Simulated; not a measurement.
# Dielectric response of SrGeO3 (001), SrO faces films, part 4 of 4

How well do thin perovskite SrGeO3 (001), SrO faces films screen a perpendicular field?

Plane-wave DFT, PBE, built-in PAW (set soft_1); PAW set soft_1 (the session's first sound run).

So far. Step 18 (Field on, atoms free, 27 atoms, units 5, field -0.03 …): The dipole is -0.0515 e·Å, and the gap on the mesh 0.480 eV. Step 19 (Response with the atoms relaxed, 27 atoms, units 5): The induced dipole is that of a conductor 21.53 Å thick.

## 20. Electronic ε from the series

This step: plane-wave DFT, PBE, built-in PAW (set soft_1); permittivity from the thickness series, atoms held; PAW set soft_1.

Each added layer adds t(1 − 1/ε) to the dipole term, so the slope against thickness gives ε without a choice of where the film ends.

This step gave:

```yaml
slope: 0.8079
intercept_of_the_fit: 2.118 Å
eps_of_the_interior: 5.205
```

The equivalent conductor thickness by distance between the outer atoms:

```tsv
distance between the outer atoms (Å)	equivalent conductor thickness (Å)
7.79	8.42
11.68	11.5
19.48	17.9
```

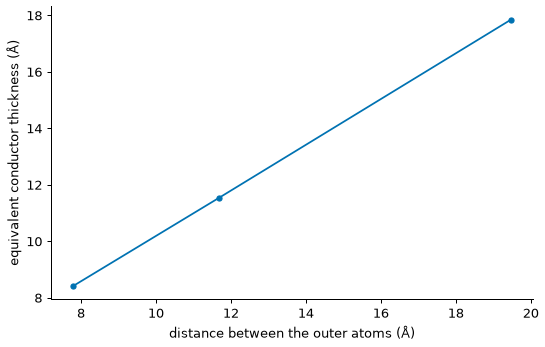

Equivalent conductor thickness, plotted against distance between the outer atoms.

By hand, from the thinnest and the thickest film: slope = (17.856 − 8.416) / (19.476 − 7.786) = 0.808, so ε = 1/(1 − 0.808) = 5.20.

## 21. Static ε from the series

This step: plane-wave DFT, PBE, built-in PAW (set soft_1); permittivity from the thickness series, atoms relaxed; PAW set soft_1.

The same fit for the relaxed films. The nearer its slope lies to 1, the more ε hangs on small errors.

This step gave:

| Item | Value |
| --- | --- |
| slope | 0.9699 |
| intercept of the fit | 2.643 Å |
| ε of the interior | 33.21 |

Table of equivalent conductor thickness by distance between the outer atoms:

```tsv
distance between the outer atoms (Å)	equivalent conductor thickness (Å)
7.79	10.2
19.48	21.5
```

By hand, from the thinnest and the thickest film: slope = (21.531 − 10.195) / (19.475 − 7.786) = 0.970, so ε = 1/(1 − 0.970) = 33.1. One nm of such a film has the capacitance of 3.9/33.1 = 0.12 nm of SiO₂ (its equivalent oxide thickness).

## 22. The bulk crystal

This step: plane-wave DFT, PBE, built-in PAW (set soft_1); PAW set soft_1.

System of this step: perovskite SrGeO3. The structure is cubic, space group Pm-3m (No. 221). Conventional cell: a = 3.800 Å, b = 3.800 Å, c = 3.800 Å, α = 90.00°, β = 90.00°, γ = 90.00°. Nearest to Sr lie 12 O at 2.69 Å. Nearest to Ge lie 6 O at 1.90 Å. Nearest to O lie 2 Ge at 1.90 Å and 4 Sr at 2.69 Å. Farther neighbours and most contacts between anions are not listed.

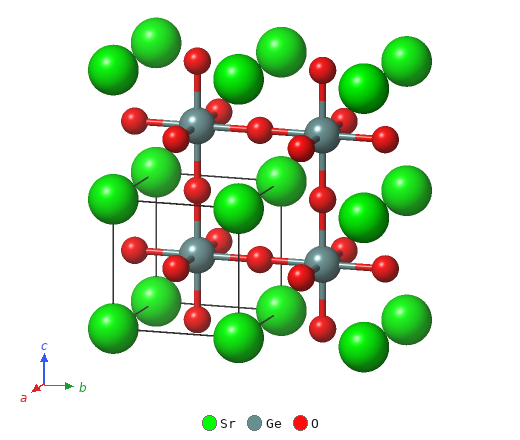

The cell of this step (strontium green, germanium teal, oxygen red). 1×2×2 cells are drawn. Some periodic images of atoms are drawn too.

Band edges are better read in the bulk than in a thin slab, where confinement and surface states shift them. The bulk run gives them against its mean potential.

input.yaml reads:

```yaml
crystal:
  lattice:
    - [3.8, 0.0, 0.0]
    - [0.0, 3.8, 0.0]
    - [0.0, 0.0, 3.8]
  atoms:
    - { symbol: Sr, position: [0.0, 0.0, 0.0] }
    - { symbol: Ge, position: [0.5, 0.5, 0.5] }
    - { symbol: O, position: [0.5, 0.5, 0.0] }
    - { symbol: O, position: [0.0, 0.5, 0.5] }
    - { symbol: O, position: [0.5, 0.0, 0.5] }
kpoints:
  mp_grid: { grid: [8, 8, 8] }
  band_path: { path: [VBM, CBM], npoints: 1 }
hamiltonian:
  xc: pbe
  pseudopotentials: { kind: paw, paw: { folder: soft_1 } }
scf:
  occupations: { method: fixed }
  convergence: { dr2_threshold: 1.0e-09 }
output:
  eigenvalues: true
checkpoint:
  write: bulk.run
  compress: false
  write_wavefunctions: false
```

The run is started by

```
> dft run input.yaml --threads 4 --pin off --max-ram 8192MiB --backend cpu --events-out ev --progress --plain --runs-dir out
```

Numbers of over 12 decimals in the logs are rounded to 6 here.

The program printed:

```text
[...]
Crystal: 5 atoms, lattice volume = 54.872 Å³
Basis set: ecut = 420 eV, 1045 PW (Γ)
Bands: 26, of which v1, the nominal top of the filled ones, is band 21 counted from 1 (20 counted from 0)
Symmetry: 48 space group operations
[...]
k-points: 35 of 512
[...]
SCF iter   1: F=—  HF=-9545.902159 eV  |F-HF|=—  |Δ(HF+E_count)|=         —  Δρ=7.87e-2  dr2=2.92e0  ethr=3.10e-3  ⟨swp⟩=5.6  Hψ=4081  notcnv=0  defer=85
[...]
SCF iter  10: F=-9544.876587 eV  HF=-9544.876587 eV  |F-HF|=1.40e-10  |Δ(HF+E_count)|=   6.24e-9  Δρ=4.39e-7  dr2=1.05e-10  ethr=2.38e-12  ⟨swp⟩=10.7  Hψ=3676  notcnv=0
SCF 1 converged in 10 iterations: F = -9544.876587 eV  dr2 = 1.05e-10
[...]
SCF converged after 10 iterations
Free energy (F): -9544.876587 eV
[...]
Internal energy: -9544.876587 eV  (E = F + TS)
E sigma→0 (E₀):  -9544.876587 eV
Fermi energy:    10.860552 eV
[...]
--- Band table (eV; the first three rows and the last of 35) ---
  k-point 0: bands = [... 17 lower, 9.5510, 10.0951, 10.0951, 10.0951, 11.1919, 16.5198, 16.5198, 18.2573, ... 1 higher]
  k-point 1: bands = [... 17 lower, 9.4628, 9.5530, 10.0200, 10.0200, 11.9653, 16.7981, 16.8259, 18.6199, ... 1 higher]
  k-point 2: bands = [... 17 lower, 9.2864, 9.2864, 9.8245, 9.8245, 13.3927, 17.5440, 17.5590, 18.9483, ... 1 higher]
  k-point 34: bands = [... 17 lower, 9.2490, 10.8606, 10.8606, 10.8606, 17.0164, 17.0164, 17.0164, 20.8293, ... 1 higher]
```

Run time: 3 s. Hardware: 4 threads of AMD EPYC 7B13 (Zen 3), shared host; peak memory 0.38 GiB.

Numbers from this step:

- gap on the k-mesh: 0.3313 eV
- gap along the path: 0.3313 eV
- smallest direct gap along the path: 1.097 eV
- gap, the smaller of path and mesh: 0.3313 eV

The gap is 0.33 eV.

## 23. Band edges against the vacuum

This step: plane-wave DFT, PBE, built-in PAW (set soft_1); band edges against the vacuum, bulk levels by PBE; PAW set soft_1.

System of this step: SrGeO3 (001), SrO faces, 5 units. The cell holds 27 atoms: 6 Sr, 16 O and 5 Ge. Its edges and angles: a = 3.800 Å, b = 3.800 Å, c = 37.000 Å, α = 90.0°, β = 90.0°, γ = 90.0°. It derives from SrGeO3 (perovskite SrGeO3). Vacuum lies along c.

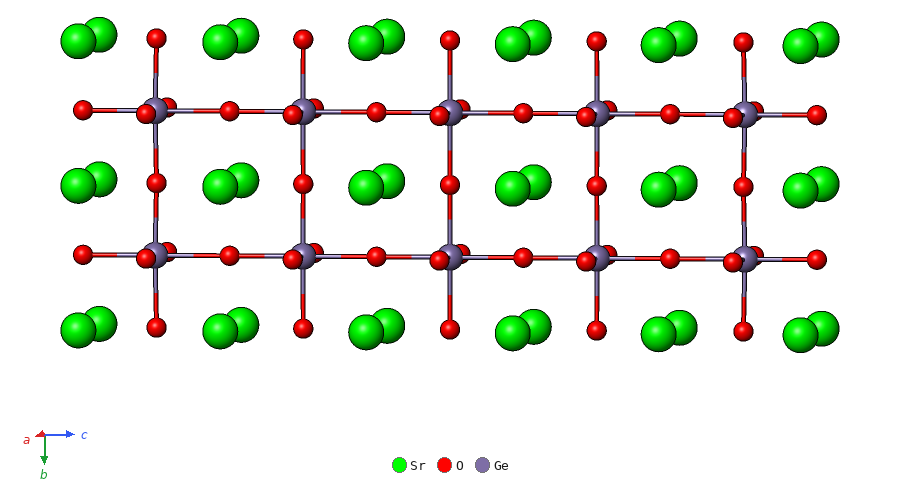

The cell of this step (strontium green, oxygen red, germanium purple). 1×2×1 cells are drawn. Some periodic images of atoms are drawn too.

The averaged potential in the middle of the thickest slab ties the bulk's levels to the vacuum level.

align.yaml reads:

```yaml
surface:
  bulk: { run: bulk.run }
  slab: { run: rel5.run, axis: 3 }
  face: plus
  period: 3.8
```

The run is started by

```
> dft align-bands align.yaml -- --threads 4 --pin off
```

The program printed:

```text
plus face
ionisation energy 3.081 eV
electron affinity 2.750 eV
  bulk: levels by pbe on the potential of pbe; from 16.60 to 20.40 Å its average varies by 0.4185 eV and climbs by +0.0000; the bulk's density to 2.50 % (its layers are strained against the bulk's: take a thicker slab or side, or run the bulk at their strain); the bulk's run parts from the cell's at basis.xc_grid, basis.xc_grid of the levels' run
  vacuum: slopes by 0.0000 eV/Å; line-up 9.6878 eV
  of the slab's run: about 18.500 Å the layers repeat after 3.8950 Å and not after the period of 3.8000 Å: give that distance, and run the bulk at this side's strain, or take a thicker slab or side; the potential's macroscopic average varies by 0.4185 eV from 16.600 to 20.400 Å, more than 0.03 eV: the crystal is too thin there to have an interior, or the window reaches out of it, or the period is not the layers'
```

Wall time 5.8 s (4 threads).

This step gave:

```yaml
ionisation_energy: 3.081 eV
electron_affinity: 2.750 eV
```

Check by hand: ionisation energy less affinity, 3.08 − (2.75) = 0.33 eV, is the bulk gap at this level.

The program warns that the averaged potential varies by 0.42 eV in the slab's middle, which these edges carry as an error.

## 24. A changed input: scf.occupations.width = 0.001 and hamiltonian.xc = "revpbe"

This step: plane-wave DFT, PBE, built-in PAW (set soft_1), but for the change named below.

System of this step: SrGeO3 (001), SrO faces, 2 units. The cell holds 12 atoms: 3 Sr, 7 O and 2 Ge. Its edges and angles: a = 3.800 Å, b = 3.800 Å, c = 25.600 Å, α = 90.0°, β = 90.0°, γ = 90.0°. It derives from SrGeO3 (perovskite SrGeO3). Vacuum lies along c.

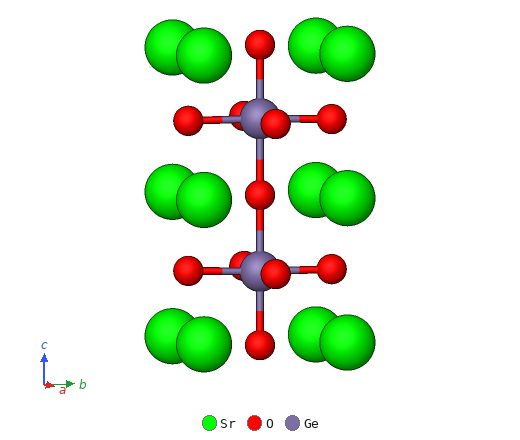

The cell of this step (strontium green, oxygen red, germanium purple). Some periodic images of atoms are drawn too.

A run with a changed input: it repeats the earlier run at 0.1 V/Å, 2 units with scf.occupations.width from 0.03 to 0.001 and hamiltonian.xc from pbe to revpbe.

input.yaml reads:

```yaml
crystal:
  lattice:
    - [3.8, 0.0, 0.0]
    - [0.0, 3.8, 0.0]
    - [0.0, 0.0, 25.6]
  atoms:
    - { symbol: Sr, position: [0.0, 0.0, 0.3537628116] }
    - { symbol: O, position: [0.5, 0.5, 0.3479324216] }
    - { symbol: Ge, position: [0.5, 0.5, 0.4226568734] }
    - { symbol: O, position: [0.0, 0.5, 0.4239891616] }
    - { symbol: O, position: [0.5, 0.0, 0.4239891616] }
    - { symbol: Sr, position: [0.0, 0.0, 0.4999999994] }
    - { symbol: O, position: [0.5, 0.5, 0.5000000003] }
    - { symbol: Ge, position: [0.5, 0.5, 0.5773431266] }
    - { symbol: O, position: [0.0, 0.5, 0.5760108385] }
    - { symbol: O, position: [0.5, 0.0, 0.5760108385] }
    - { symbol: Sr, position: [0.0, 0.0, 0.646237188] }
    - { symbol: O, position: [0.5, 0.5, 0.6520675786] }
kpoints:
  mp_grid: { grid: [10, 10, 1] }
hamiltonian:
  xc: revpbe
  pseudopotentials: { kind: paw, paw: { folder: soft_1 } }
scf:
  occupations: { method: fermi_dirac, width: 0.001 }
  convergence: { dr2_threshold: 1.0e-10 }
efield:
  axis: 3
  dipole_correction: true
  ramp_position: 0.97
  ramp_width: 0.06
  amplitude: 0.1
output:
  write_potential: true
  write_density: true
  volumetric_format: npy
```

The run is started by

```
> dft run input.yaml --threads 4 --pin off --max-ram 8192MiB --backend cpu --events-out ev --progress --plain --runs-dir out
```

The program printed:

```text
[...]
Crystal: 12 atoms, lattice volume = 369.664 Å³
Basis set: ecut = 420 eV, 7229 PW (Γ)
Bands: 62, of which v1, the nominal top of the filled ones, is band 50 counted from 1 (49 counted from 0)
Symmetry: 8 space group operations
k-points: 21 of 100
[...]
SCF iter   1: F=—  HF=-23246.953960 eV  |F-HF|=—  |Δ(HF+E_count)|=         —  Δρ=1.02e-1  dr2=4.02e1  ethr=3.10e-3  p=0.089 e·Å  D=4.36e-2 V/Å  ΔV_dip=-1.12 eV  dr2_dipole=1.75e-3  V_vac-E_F(+/−)=10.98/9.76 eV  ⟨swp⟩=12.5  Hψ=8084  notcnv=0  defer=19
[...]
SCF iter  16: F=-23235.136646 eV  HF=-23235.136646 eV  |F-HF|=4.73e-11  |Δ(HF+E_count)|=  1.06e-10  Δρ=6.81e-8  dr2=1.85e-11  ethr=1.00e-12  p=0.067 e·Å  D=3.28e-2 V/Å  ΔV_dip=-0.84 eV  dr2_dipole=2.75e-12  V_vac-E_F(+/−)=3.33/1.84 eV  ⟨swp⟩=24.1  Hψ=7445  notcnv=0
SCF 1 converged in 16 iterations: F = -23235.136646 eV  dr2 = 1.85e-11
[...]
SCF converged after 16 iterations
Free energy (F): -23235.136646 eV
[...]
Internal energy: -23235.136646 eV  (E = F + TS)
E sigma→0 (E₀):  -23235.136646 eV
Fermi energy:    2.705807 eV
Dipole field:    D = 0.032801 V/Å  (p = 0.067009 e·Å, saw-weighted, corrected)
Work function:   not extracted (applied field tilts the vacuum); planar V_es + V_field profile in the machine report
[...]
--- Band table (eV; the first three rows and the last of 21) ---
  k-point 0: bands = [... 46 lower, 1.3793, 1.3793, 1.5496, 1.5496, 3.5390, 4.3017, 4.8200, 5.3266, ... 8 higher]
  k-point 1: bands = [... 46 lower, 1.3171, 1.3279, 1.4931, 1.5227, 3.8073, 4.4155, 4.9218, 5.4227, ... 8 higher]
  k-point 2: bands = [... 46 lower, 1.1567, 1.3486, 1.4879, 1.5813, 4.4331, 4.7903, 5.2282, 5.7129, ... 8 higher]
  k-point 20: bands = [... 46 lower, 1.7699, 1.8402, 1.8402, 1.8585, 7.5487, 7.5487, 7.8895, 7.8895, ... 8 higher]
```

It took 22 s on 4 threads; peak memory 1 GiB; 83 s of CPU time.

Numbers from this step:

| Item | Value |
| --- | --- |
| gap on the k-mesh | 1.667 eV |
| dipole along the normal | 0.06701 e·Å |

```tsv
quantity	this run	earlier run	difference
dipole along the normal (e·Å)	0.06701	0.06716	-1.5e-4
gap on the k-mesh (eV)	1.667	1.635	0.033
```

What moves beyond 0.01 in its unit (for the dipole 0.5 % and 5e-5 e·Å): gap on the k-mesh (+0.0327 eV).

## 25. Varying the input: hamiltonian.dispersion = "d4"

Another changed input: it repeats the earlier run at 0.1 V/Å, 2 units with hamiltonian.dispersion to d4.

input.yaml: that of step 24 with these lines changed.

```diff
@@ -21,6 +21,7 @@
 hamiltonian:
-  xc: revpbe
+  xc: pbe
+  dispersion: d4
   pseudopotentials: { kind: paw, paw: { folder: soft_1 } }
 scf:
-  occupations: { method: fermi_dirac, width: 0.001 }
+  occupations: { method: fermi_dirac, width: 0.03 }
   convergence: { dr2_threshold: 1.0e-10 }
```

The program printed:

```text
[...]
Crystal: 12 atoms, lattice volume = 369.664 Å³
Basis set: ecut = 420 eV, 7229 PW (Γ)
Bands: 62, of which v1, the nominal top of the filled ones, is band 50 counted from 1 (49 counted from 0)
Symmetry: 8 space group operations
k-points: 21 of 100
[...]
SCF iter   1: F=—  HF=-23218.193013 eV  |F-HF|=—  |Δ(HF+E_count)|=         —  Δρ=1.01e-1  dr2=3.99e1  ethr=3.10e-3  p=0.089 e·Å  D=4.36e-2 V/Å  ΔV_dip=-1.12 eV  dr2_dipole=1.74e-3  V_vac-E_F(+/−)=11.04/9.83 eV  ⟨swp⟩=13.0  Hψ=8132  notcnv=0  defer=11
[...]
SCF iter  15: F=-23206.297496 eV  HF=-23206.297496 eV  |F-HF|=8.00e-11  |Δ(HF+E_count)|=  5.82e-11  Δρ=1.09e-7  dr2=3.46e-11  ethr=1.00e-12  p=0.067 e·Å  D=3.29e-2 V/Å  ΔV_dip=-0.84 eV  dr2_dipole=9.70e-13  V_vac-E_F(+/−)=3.46/1.97 eV  ⟨swp⟩=23.0  Hψ=8859  notcnv=0
SCF 1 converged in 15 iterations: F = -23206.297496 eV  dr2 = 3.46e-11
[...]
SCF converged after 15 iterations
Free energy (F): -23206.297496 eV
[...]
Internal energy: -23206.297496 eV  (E = F + TS)
E sigma→0 (E₀):  -23206.297496 eV
Fermi energy:    2.598631 eV
Dipole field:    D = 0.032876 V/Å  (p = 0.067162 e·Å, saw-weighted, corrected)
Work function:   not extracted (applied field tilts the vacuum); planar V_es + V_field profile in the machine report
[...]
--- Band table (eV; the first three rows and the last of 21) ---
  k-point 0: bands = [... 46 lower, 1.2369, 1.2369, 1.4069, 1.4069, 3.3657, 4.2586, 4.7791, 5.3211, ... 8 higher]
  k-point 1: bands = [... 46 lower, 1.1742, 1.1819, 1.3500, 1.3797, 3.6410, 4.3700, 4.8772, 5.4188, ... 8 higher]
  k-point 2: bands = [... 46 lower, 1.0123, 1.2045, 1.3471, 1.4390, 4.3067, 4.7134, 5.1703, 5.7132, ... 8 higher]
  k-point 20: bands = [... 46 lower, 1.6333, 1.6975, 1.6975, 1.7215, 7.3498, 7.3498, 7.6879, 7.6879, ... 8 higher]
```

Elapsed: 21 s, on 4 threads; peak memory 1 GiB.

This step gave:

```yaml
gap_on_the_k_mesh: 1.635 eV
dipole_along_the_normal: 0.06716 e·Å
```

```tsv
quantity	this run	earlier run	difference
dipole along the normal (e·Å)	0.06716	0.06716	0
gap on the k-mesh (eV)	1.635	1.635	0
```

Nothing in the table moves by 0.01 in its unit (for the dipole 0.5 % and 5e-5 e·Å).

## 26. Results

| Quantity | Value |
| --- | --- |
| electronic ε from the thickness series | 5.20 |
| static ε from the thickness series | 33.2 |
| local electronic ε, middle of 5 units | 5.19 |
| ionisation energy, levels by PBE | 3.08 eV |
| electron affinity, levels by PBE | 2.75 eV |

**Reading.** The films give an electronic ε of 5.20 and a static ε of 33.2. The slope of the series and the field inside the thickest film give 5.20 and 5.19, in agreement. Ions raise ε from 5.20 to 33.2. A static value this large rests on a slope near 1, so small errors in the relaxed forces change it much, and it depends strongly on the in-plane lattice constant. The static value rests on two thicknesses alone. The alignment warns that the averaged potential still varies by 0.42 eV in the slab's middle, which the band edges carry as an error. The in-plane lattice constants are held at typed bulk values. Semilocal functionals tend to overestimate the electronic ε a little.

[Logs are printed without paths, hosts, clocks, repeated set-up lines and the standing remarks that a program may print on its own settings, such as how far it seeks lower states.]

[Hosts, paths, dates, database ids (printed as entryN), source tags and the programs' standing remarks are cut or masked in the printed files.]

[Maps of the electrostatic potential energy from the program leave out the sawtooth potential of an applied field or a dipole correction, so their vacuum need not be flat; planar profiles and work functions include it.]
